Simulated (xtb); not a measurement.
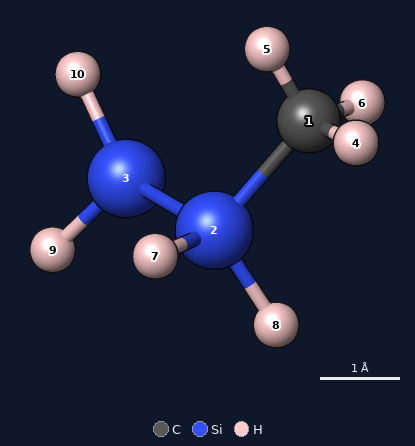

Figure 1. The structure as given in the input (ball-and-stick view, seen at a tilt; atoms are numbered from 1 in the order of the input). Bond lengths as drawn: C–H 1.09 Å, C–Si 1.90 Å, H–Si 1.46 to 1.48 Å and Si–Si 2.27 Å.

# Molecular dynamics of CH₇Si₂

The run: molecular dynamics of CH₇Si₂, multiplicity 2, SMILES C[SiH2][SiH2]. Method and program: GFN2-xTB (xtb 6.7.1).

The geometry was optimised with GFN2-xTB.

Input file (struc.xyz):
```
10
CH7Si2
C     -0.973589     0.746226    -0.928465
Si    -0.214064    -0.768076    -0.064603
Si     1.324292    -0.016828     1.432889
H     -1.755260     0.450206    -1.621739
H     -0.227307     1.297322    -1.493724
H     -1.414595     1.432228    -0.211144
H      0.198093    -1.689034    -1.144908
H     -1.288587    -1.474695     0.655105
H      2.015500    -0.951482     2.323944
H      2.335495     0.974143     1.052635
```

File input.inp:
```
$md
   temp=200
   time=0.2
   step=0.1
   dump=20
   hmass=1
   shake=0
   nvt=false
$end
```

Run on 1 thread of Intel Xeon @ 2.70GHz, 189 GiB of memory available, shared host.

Run as:
```bash
xtb struc.xyz --input input.inp --md --uhf 1 -P 1 > struc.out
```

What the program printed:
```
* xtb version 6.7.1
   ID    Z sym.   atoms
    1    6 C      1
    2   14 Si     2, 3
    3    1 H      4-10

           -------------------------------------------------
          |                Calculation Setup                |
           -------------------------------------------------

          program call               : xtb struc.xyz --input input.inp --md --uhf 1 -P 1
          coordinate file            : struc.xyz
          omp threads                :                     1

           -------------------------------------------------
          |                 G F N 2 - x T B                 |
           -------------------------------------------------

      * Hamiltonian:
        H0-scaling (s, p, d)           1.850000    2.230000    2.230000
        zeta-weighting                 0.500000
      * Dispersion:
        s8                             2.700000
        a1                             0.520000
        a2                             5.000000
        s9                             5.000000
      * Repulsion:
        kExp                           1.500000    1.000000
        rExp                           1.000000
      * Coulomb:
        alpha                          2.000000
        third order                    shell-resolved
        anisotropic                    true
        a3                             3.000000
        a5                             4.000000
        cn-shift                       1.200000
        cn-exp                         4.000000
        max-rad                        5.000000

          ...................................................
          :                      SETUP                      :
          :.................................................:
          :  # basis functions                  31          :
          :  # atomic orbitals                  29          :
          :  # shells                           15          :
          :  # electrons                        19          :
          :  max. iterations                   250          :
          :  Hamiltonian                  GFN2-xTB          :
          :  restarted?                      false          :
          :  GBSA solvation                  false          :
          :  PC potential                    false          :
          :  electronic temp.          300.0000000     K    :
          :  accuracy                    1.0000000          :
          :  -> integral cutoff          0.2500000E+02      :
          :  -> integral neglect         0.1000000E-07      :
          :  -> SCF convergence          0.1000000E-05 Eh   :
          :  -> wf. convergence          0.1000000E-03 e    :
          :  Broyden damping             0.4000000          :
          :  net charge                          0          :
          :  unpaired electrons                  1          :
          ...................................................

 iter      E             dE          RMSdq      gap      omega  full diag
   1     -9.1354997 -0.913550E+01  0.533E+00    2.59       0.0  T
   2     -9.1961514 -0.606517E-01  0.340E+00    2.17       1.0  T
   3     -9.1965245 -0.373080E-03  0.226E+00    2.42       1.0  T
   4     -9.2017148 -0.519028E-02  0.110E+00    2.26       1.0  T
   5     -9.2030564 -0.134166E-02  0.461E-01    2.31       1.0  T
   6     -9.2030622 -0.579532E-05  0.159E-01    2.31       1.0  T
   7     -9.2030827 -0.204723E-04  0.568E-02    2.32       1.0  T
   8     -9.2030883 -0.560868E-05  0.346E-02    2.32       1.0  T
   9     -9.2030902 -0.190411E-05  0.175E-02    2.32       1.8  T
  10     -9.2030911 -0.918666E-06  0.305E-03    2.32      10.4  T
  11     -9.2030911 -0.864864E-09  0.165E-03    2.32      19.2  T
  12     -9.2030911 -0.117193E-08  0.576E-04    2.32      54.9  T
  13     -9.2030911 -0.297323E-09  0.330E-04    2.32      95.9  T

   *** convergence criteria satisfied after 13 iterations ***

         #    Occupation            Energy/Eh            Energy/eV
      -------------------------------------------------------------
         1        2.0000           -0.7389243             -20.1072
       ...           ...                  ...                  ...
         4        2.0000           -0.4624645             -12.5843
         5        2.0000           -0.4607081             -12.5365
         6        2.0000           -0.4214598             -11.4685
         7        2.0000           -0.4160476             -11.3212
         8        2.0000           -0.3998585             -10.8807
         9        2.0000           -0.3722076             -10.1283
        10        1.0000           -0.2802312              -7.6255 (HOMO)
        11                         -0.1949324              -5.3044 (LUMO)
        12                         -0.1742575              -4.7418
        13                         -0.1659033              -4.5145
        14                         -0.1370592              -3.7296
        15                         -0.1326192              -3.6088
       ...                                ...                  ...
        29                          0.8784998              23.9052
      -------------------------------------------------------------
                  HL-Gap            0.0852987 Eh            2.3211 eV
             Fermi-level           -0.2819006 Eh           -7.6709 eV

 SCC (total)                   0 d,  0 h,  0 min,  0.006 sec
 SCC setup                      ...        0 min,  0.000 sec (  1.392%)
 Dispersion                     ...        0 min,  0.000 sec (  0.680%)
 classical contributions        ...        0 min,  0.000 sec (  0.354%)
 integral evaluation            ...        0 min,  0.001 sec ( 16.722%)
 iterations                     ...        0 min,  0.003 sec ( 53.179%)
 molecular gradient             ...        0 min,  0.001 sec ( 24.961%)
 printout                       ...        0 min,  0.000 sec (  2.117%)

         :::::::::::::::::::::::::::::::::::::::::::::::::::::
         ::                     SUMMARY                     ::
         :::::::::::::::::::::::::::::::::::::::::::::::::::::
         :: total energy              -9.094638662254 Eh    ::
         :: gradient norm              0.000043853850 Eh/a0 ::
         :: HOMO-LUMO gap              2.321096597502 eV    ::
         ::.................................................::
         :: SCC energy                -9.203085861387 Eh    ::
         :: -> isotropic ES            0.015424088157 Eh    ::
         :: -> anisotropic ES          0.001303645744 Eh    ::
         :: -> anisotropic XC          0.002924938455 Eh    ::
         :: -> dispersion             -0.005965867959 Eh    ::
         :: repulsion energy           0.108447199132 Eh    ::
         :: add. restraining           0.000000000000 Eh    ::
         :: total charge              -0.000000000000 e     ::
         :::::::::::::::::::::::::::::::::::::::::::::::::::::

           -------------------------------------------------
          |                Property Printout                |
           -------------------------------------------------

    * Orbital Energies and Occupations

         #    Occupation            Energy/Eh            Energy/eV
      -------------------------------------------------------------
         1        2.0000           -0.7389243             -20.1072
         2        2.0000           -0.6237409             -16.9729
         3        2.0000           -0.5536489             -15.0656
         4        2.0000           -0.4624645             -12.5843
         5        2.0000           -0.4607081             -12.5365
         6        2.0000           -0.4214598             -11.4685
         7        2.0000           -0.4160476             -11.3212
         8        2.0000           -0.3998585             -10.8807
         9        2.0000           -0.3722076             -10.1283
        10        1.0000           -0.2802312              -7.6255 (HOMO)
        11                         -0.1949324              -5.3044 (LUMO)
        12                         -0.1742575              -4.7418
        13                         -0.1659033              -4.5145
        14                         -0.1370592              -3.7296
        15                         -0.1326192              -3.6088
        16                         -0.0900417              -2.4502
        17                         -0.0746090              -2.0302
        18                         -0.0637486              -1.7347
        19                         -0.0038801              -0.1056
        20                          0.0032168               0.0875
        21                          0.1956079               5.3228
       ...                                ...                  ...
        29                          0.8784998              23.9052
      -------------------------------------------------------------
                  HL-Gap            0.0852987 Eh            2.3211 eV
             Fermi-level           -0.2819006 Eh           -7.6709 eV

     #   Z          covCN         q      C6AA      α(0)
     1   6 C        3.649    -0.192    24.648     7.132
     2  14 Si       3.657     0.353   101.153    19.279
     3  14 Si       2.789     0.260   185.298    29.886
     4   1 H        0.925     0.007     2.940     2.682
     5   1 H        0.925     0.001     3.045     2.729
     6   1 H        0.925     0.004     2.990     2.704
     7   1 H        0.914    -0.110     5.915     3.804
     8   1 H        0.915    -0.128     6.668     4.039
     9   1 H        0.918    -0.103     5.673     3.725
    10   1 H        0.918    -0.092     5.308     3.603

 Mol. C6AA /au·bohr⁶  :       1854.716878
 Mol. C8AA /au·bohr⁸  :      76205.146282
 Mol. α(0) /au        :         79.583358

Wiberg/Mayer (AO) data.
largest (>0.10) Wiberg bond orders for each atom

 ---------------------------------------------------------------------------
     #   Z sym  total        # sym  WBO       # sym  WBO       # sym  WBO
 ---------------------------------------------------------------------------
     1   6 C    3.968 --     5 H    0.999     6 H    0.998     4 H    0.998
                             2 Si   0.884
     2  14 Si   3.808 --     3 Si   1.050     8 H    0.887     7 H    0.886
                             1 C    0.884
     3  14 Si   2.954 --     2 Si   1.050     9 H    0.899    10 H    0.897
     4   1 H    0.999 --     1 C    0.998
     5   1 H    1.000 --     1 C    0.999
     6   1 H    1.000 --     1 C    0.998
     7   1 H    0.988 --     2 Si   0.886
     8   1 H    0.984 --     2 Si   0.887
     9   1 H    0.989 --     3 Si   0.899
    10   1 H    0.991 --     3 Si   0.897
 ---------------------------------------------------------------------------

Topologies differ in total number of bonds
Writing topology from bond orders to xtbtopo.mol

molecular dipole:
                 x           y           z       tot (Debye)
 q only:        0.299      -0.051       0.416
   full:        0.040       0.004      -0.095       0.262
molecular quadrupole (traceless):
                xx          xy          yy          xz          yz          zz
 q only:       -0.916      -0.223      -0.059      -1.234       0.973       0.975
  q+dip:       -0.068      -0.196       0.147      -1.587       0.304      -0.079
   full:       -0.354      -1.179       0.736      -1.952      -0.601      -0.382

           -------------------------------------------------
          | TOTAL ENERGY               -9.094638662254 Eh   |
          | GRADIENT NORM               0.000043853850 Eh/α |
          | HOMO-LUMO GAP               2.321096597502 eV   |
           -------------------------------------------------
           -------------------------------------------------
          |               Molecular Dynamics                |
           -------------------------------------------------
 trajectories on xtb.trj or xtb.trj.<n>

 MD time /ps        :    0.20
 dt /fs             :    0.10
 SCC accuracy       :    2.00
 temperature /K     :  200.00
 max steps          :  2000
 block length (av.) :  5000
 dumpstep(trj) /fs  :   20.00   200
 dumpstep(coords)/fs: 1000.00 10000
 H atoms mass (amu) :     1
 # deg. of freedom  :    30
 SHAKE off
         time (ps)    <Epot>      Ekin   <T>   T     Etot       error
      0    0.00      0.00000   0.0589    0.    0.    -9.03574    0.0000
    200    0.02     -9.02536   0.0273  668.  575.    -9.03884    0.0003
    400    0.04     -9.04712   0.0374  654.  788.    -9.03841   -0.0002
    600    0.06     -9.05389   0.0220  639.  464.    -9.03902    0.0004
    800    0.08     -9.05787   0.0395  643.  831.    -9.03848   -0.0001
   1000    0.10     -9.05951   0.0236  630.  496.    -9.03888    0.0003
   1200    0.12     -9.06105   0.0378  631.  795.    -9.03829   -0.0003
   1400    0.14     -9.06194   0.0224  627.  471.    -9.03870    0.0001
   1600    0.16     -9.06298   0.0360  632.  757.    -9.03885    0.0003
   1800    0.18     -9.06344   0.0271  629.  570.    -9.03863    0.0000
 average properties
 Epot               :  -9.0643819914506398
 Epot (accurate SCC):  -9.0688435332036672
 Ekin               :   3.0302587118371419E-002
 Etot               :  -9.0340794043322692
 T                  :   637.92061454064651
 normal exit of md()

------------------------------------------------------------------------
------------------------------------------------------------------------
 total:
 *  cpu-time:     0 d,  0 h,  0 min,  9.290 sec
 * ratio c/w:     1.000 speedup
 SCF:
 *  cpu-time:     0 d,  0 h,  0 min,  0.006 sec
 * ratio c/w:     1.000 speedup
 MD:
 *  cpu-time:     0 d,  0 h,  0 min,  9.273 sec
 * ratio c/w:     1.000 speedup
```

Standard error:
```
normal termination of xtb
```

Trajectory as extended XYZ (Å, eV, eV/Å), 10 frames, from step=0 to step=9:
```
10
Properties=species:S:1:pos:R:3 step=0 time_fs=0.0 energy=-247.47772
C    -0.9736    0.7462   -0.9285
Si   -0.2141   -0.7681   -0.0646
Si    1.3243   -0.0168    1.4329
H    -1.7553    0.4502   -1.6217
H    -0.2273    1.2973   -1.4937
H    -1.4146    1.4322   -0.2111
H     0.1981   -1.6890   -1.1449
H    -1.2886   -1.4747    0.6551
H     2.0155   -0.9515    2.3239
H     2.3355    0.9741    1.0526
10
Properties=species:S:1:pos:R:3 step=1 time_fs=20.0 energy=-246.70291
C    -1.0078    0.7539   -1.0122
Si   -0.2145   -0.7733   -0.0614
Si    1.3492   -0.0132    1.4639
H    -1.3035    0.5022   -1.9557
H    -0.2838    1.6297   -1.0017
H    -1.8507    1.0574   -0.4225
H    -0.0718   -1.9634   -0.8755
H    -1.3780   -1.0577    1.0465
H     2.2978   -1.2060    1.4858
H     2.1832    1.0431    1.3515
10
Properties=species:S:1:pos:R:3 step=2 time_fs=40.0 energy=-246.96633
C    -0.9591    0.6905   -1.0455
Si   -0.2876   -0.7017    0.0068
Si    1.3963   -0.0723    1.4242
H    -0.6558    0.4642   -2.0569
H    -0.5639    1.6732   -0.6399
H    -2.0422    0.8150   -0.9768
H     0.0205   -1.6960   -1.0551
H    -1.5609   -1.4184    0.8572
H     2.6789   -0.8189    1.5405
H     1.8610    1.3995    1.5575
10
Properties=species:S:1:pos:R:3 step=3 time_fs=60.0 energy=-246.56372
C    -0.9433    0.7481   -1.1198
Si   -0.3306   -0.6917    0.1007
Si    1.4397   -0.1221    1.3682
H    -0.2082    0.8816   -2.0238
H    -1.1783    1.6561   -0.5980
H    -1.9238    0.4978   -1.6171
H     0.3826   -1.6583   -0.7797
H    -1.5415   -1.5048    0.7479
H     2.7618   -0.5399    1.6569
H     1.2486    1.5101    1.6727
10
Properties=species:S:1:pos:R:3 step=4 time_fs=80.0 energy=-247.02387
C    -0.9063    0.6622   -1.0450
Si   -0.3435   -0.6935    0.0543
Si    1.4320   -0.0846    1.3603
H    -0.0598    1.3061   -1.4652
H    -1.6104    1.3063   -0.5806
H    -1.3891    0.3793   -2.0090
H    -0.1923   -1.9193   -0.7648
H    -1.4626   -0.8138    0.9418
H     2.8468   -0.6090    1.3469
H     1.5414    1.2237    2.2148
10
Properties=species:S:1:pos:R:3 step=5 time_fs=100.0 energy=-246.60188
C    -0.8889    0.7212   -1.1305
Si   -0.3391   -0.7280    0.1022
Si    1.4297   -0.0587    1.3541
H    -0.2992    1.6156   -1.0966
H    -1.8960    1.0193   -0.8821
H    -0.8078    0.5241   -2.2009
H    -0.5749   -2.0176   -0.5628
H    -1.3084   -0.8290    1.0594
H     2.6473   -0.6737    0.8587
H     1.6430    0.7671    2.3639
10
Properties=species:S:1:pos:R:3 step=6 time_fs=120.0 energy=-246.97159
C    -0.8696    0.6677   -1.1334
Si   -0.4066   -0.6742    0.1520
Si    1.4694   -0.0949    1.2846
H    -0.6847    1.6203   -0.7192
H    -1.9759    0.7132   -1.3449
H    -0.2120    0.5801   -1.9665
H     0.1545   -1.8398   -0.5730
H    -1.6597   -0.7988    0.9588
H     2.8633   -0.2915    1.0377
H     1.4703    0.5686    2.7317
10
Properties=species:S:1:pos:R:3 step=7 time_fs=140.0 energy=-246.56386
C    -0.8263    0.6633   -1.1628
Si   -0.4434   -0.6290    0.1995
Si    1.5080   -0.0956    1.2567
H    -1.3348    1.5541   -0.7759
H    -1.5879    0.1671   -1.8188
H     0.1664    0.8939   -1.5637
H    -0.2985   -1.8523   -0.6878
H    -1.7434   -1.3082    0.9301
H     2.9913   -0.2823    0.9901
H     1.1921    0.1836    2.8558
10
Properties=species:S:1:pos:R:3 step=8 time_fs=160.0 energy=-246.93814
C    -0.8251    0.6909   -1.1847
Si   -0.4257   -0.6742    0.1934
Si    1.4852   -0.0546    1.2654
H    -1.8750    1.1033   -0.9310
H    -1.0047    0.1456   -2.1196
H    -0.0105    1.4404   -1.2474
H    -0.4041   -1.9901   -0.4817
H    -1.5289   -0.4014    1.3150
H     2.6793   -0.8146    0.8402
H     1.6542   -0.3416    2.7436
10
Properties=species:S:1:pos:R:3 step=9 time_fs=180.0 energy=-246.69063
C    -0.8242    0.6088   -1.1499
Si   -0.4247   -0.6342    0.1615
Si    1.4980   -0.0685    1.2790
H    -1.9547    0.6716   -1.3245
H    -0.3624    0.5266   -2.0837
H    -0.4489    1.5732   -0.7238
H    -0.9431   -1.9924    0.0775
H    -1.4221   -0.3326    1.2103
H     2.5169   -0.6963    0.4993
H     1.7265   -0.3544    2.5593
```

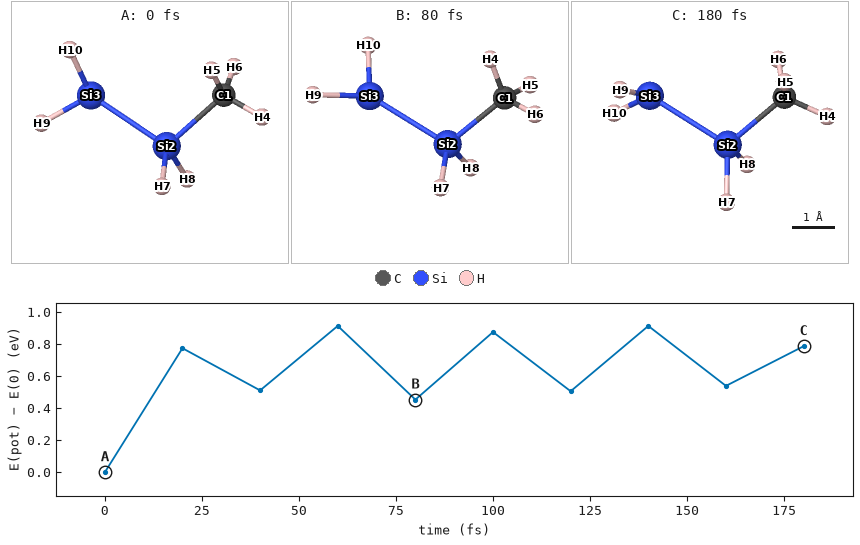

Figure 2. Frames of the molecular dynamics (ball-and-stick, seen at a tilt) above the curves, on which the letters mark them. The trajectory kept here has 10 frames over 180 fs. The potential energy ends 0.787 eV above its first value. After an unweighted best fit of the last frame on the first, the root-mean-square displacement is 1.01 Å, and H10 has moved furthest (2.34 Å).

Results in brief:

| quantity | value |
| --- | --- |
| outcome | finished |
| trajectory | 10 frames kept, 180 fs |
| electrons treated | 19 |
| potential energy (first step) | −9.094639 hartree |
| dispersion energy (first step) | −0.005966 hartree |
| basis functions (first step) | 31 |
| wall time | 9.3 s |
| peak memory | 0.073 GiB |

Remarks:

The record of the run, not the program, notes: no spin polarisation: high-spin states lie too high. So short a trajectory is not equilibrated.
